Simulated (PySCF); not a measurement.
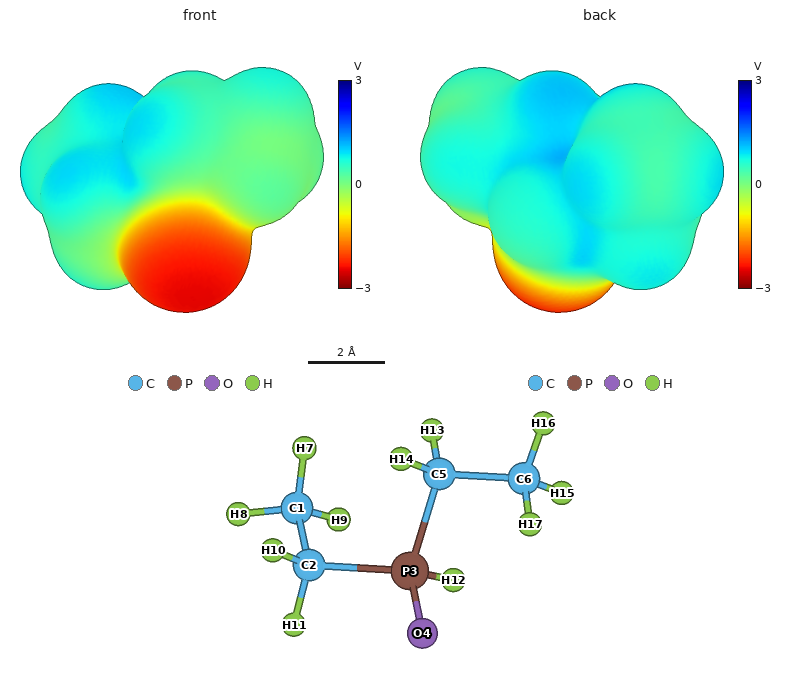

The picture shows: C$_{4}$H$_{11}$OP (SMILES CC[PH](=O)CC). The electrostatic potential painted on the density surface at 0.002 e/bohr³, seen from the front and from behind; red is negative and blue positive. The bare structure is drawn below in the same view.

Geometry: GFN2-xTB.

Level of theory: PBE0/pcSseg-1, SCF density, gas phase, non-relativistic (PySCF).

| atom | x (Å) | y (Å) | z (Å) |
| --- | --- | --- | --- |
| C | -2.3017 | 0.3649 | -0.1059 |
| C | -1.5455 | -0.8852 | 0.3101 |
| P | 0.2374 | -0.8695 | -0.1131 |
| O | 0.9107 | -2.1467 | 0.1339 |
| C | 1.0185 | 0.5600 | 0.7300 |
| C | 2.4877 | 0.5959 | 0.3356 |
| H | -1.9894 | 1.2238 | 0.4830 |
| H | -3.3711 | 0.2252 | 0.0372 |
| H | -2.1229 | 0.5839 | -1.1566 |
| H | -1.6109 | -1.0573 | 1.3890 |
| H | -1.9513 | -1.7748 | -0.1814 |
| H | 0.2465 | -0.4816 | -1.4570 |
| H | 0.5151 | 1.4894 | 0.4654 |
| H | 0.9126 | 0.3943 | 1.8065 |
| H | 2.5871 | 0.7689 | -0.7353 |
| H | 3.0200 | 1.3824 | 0.8673 |
| H | 2.9502 | -0.3616 | 0.5680 |

Question: Which sites attract a positive test charge, and which a negative one?

Answer: A positive charge is drawn to the negative regions and a negative charge to the positive ones. The most negative region (about −2.4 V) lies over O4, the most positive (about +1.1 V) over C1, P3, C5 and H13. O4 is a likely acceptor of a hydrogen bond.

Question: How polar is the molecule by this calculation?

Answer: Its dipole moment is 4.10 D.

Timing: the PBE0/pcSseg-1 NMR shielding run behind this (17 atoms in its input) took 28 s (wall time) on one thread (processor not recorded).
